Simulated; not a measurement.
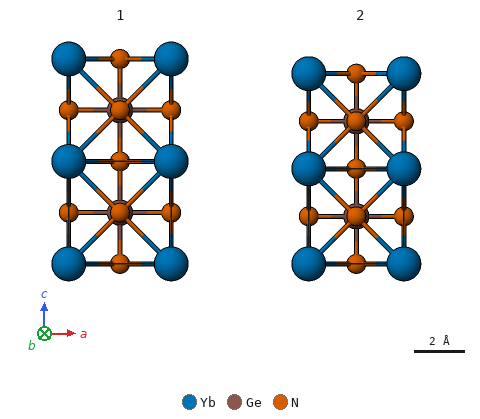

Two geometries of a crystal of YbGeN3 (a generated structure, set up in Pm-3m) (coarse preliminary run), drawn at one scale. One is the start of a relaxation, the other its converged end. Style: ball-and-stick. Shown: the cell of the calculation, repeated 1 × 1 × 2 with one cell outlined, along the b axis.

Level of theory: DFT PBE, scalar-relativistic, plane waves, PAW. Set-up: plane-wave cutoff 420 eV; k-point mesh 4 × 4 × 4; occupations gaussian; smearing width 0.1 eV; collinear spin; cell and atoms relaxed; force threshold 0.04 eV/Å; at most 70 steps.

### Which of the two is the end point?

Structure 2 is the relaxed one. No atom moves by more than 0.005 Å relative to the cell. The volume changes by −20.0 %, with a = b = c 4.151 → 3.853 Å (−7.2 %). Near-neighbour distances that change, for instance: N–Yb 2.935 → 2.724 Å, Ge–N 2.075 → 1.926 Å. The space group stays Pm-3m (No. 221). After 5 accepted moves (7 points after the start) the energy has fallen by 1.216 eV per cell of the calculation. All forces vanish by symmetry, so only the cell relaxes. Pressure: −21.95 GPa at the start and −0.01 GPa at the end. At 2 points the geometry stayed and the basis and grid were re-selected for the new cell (energy shift of 15.6 meV per cell of the calculation at most each time). The program noted that the starting moments weren't kept. The run may lie on a higher electronic state than the lowest, so the end point isn't shown to be the ground-state structure.

Limits of the set-up: the k-point mesh is coarse for a cell with partly filled bands; 4f states are treated without a Hubbard U.

Timing: the PBE cell relaxation behind this (5 atoms in its input) took 43 s of wall time on one thread of AMD EPYC 7B13 (Zen 3), with a peak memory of 0.45 GiB. Command: `dft run input.yaml --threads 1 --pin off --max-ram 2048MiB --backend cpu --events-out ev --progress --plain --runs-dir out`. The host was shared with other jobs. The program was a development build.
